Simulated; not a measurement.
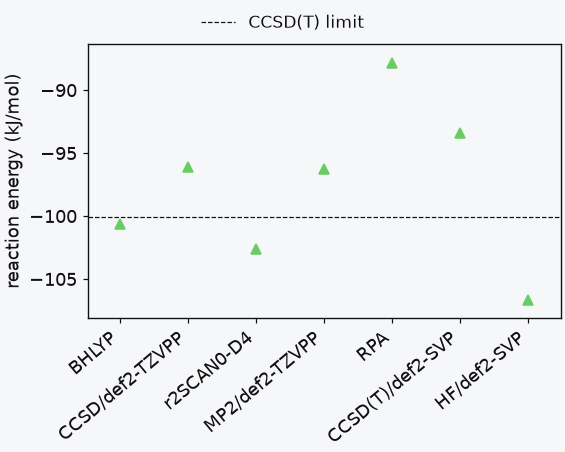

Electronic reaction energy of CH₃BOSe ([SeH]C1BO1) + Si₂H₆ ([SiH3][SiH3]) → Si₂H₆Se ([SiH3][SiH2][SeH]) + CH₃BO (B1CO1) (SMILES in brackets) at several levels (functionals in def2-TZVPP unless a basis is named), isolated molecules at PBE0-D4 triple-zeta geometries, minima by their frequencies, no zero-point or thermal terms. The line is frozen-core CCSD(T) at the basis limit (MP2 extrapolated from triple and quadruple zeta, plus CCSD(T) less MP2 in a smaller set). RPA holds a correlation term that converges slowly with the basis, so part of the distance to the limit is basis error. No dispersion term is added to BHLYP. The distance of CCSD/def2-TZVPP, MP2/def2-TZVPP, CCSD(T)/def2-SVP and HF/def2-SVP to the limit includes basis error. The limit lies 6.5 kJ/mol from CCSD(T)/def2-TZVPP, so the line itself is uncertain by a part of that.

### Which level comes closest to the line (CCSD(T) limit), and which misses most?

Closest BHLYP (−100.6 kJ/mol), against −100.1 kJ/mol; farthest RPA (−87.8 kJ/mol).

### What range do the values span, the line included?

From −106.6 kJ/mol (HF/def2-SVP) to −87.8 kJ/mol (RPA).

Note: no scalar relativity up to krypton; outer-core shells are correlated without core-valence functions, which makes the correlated values less sure.
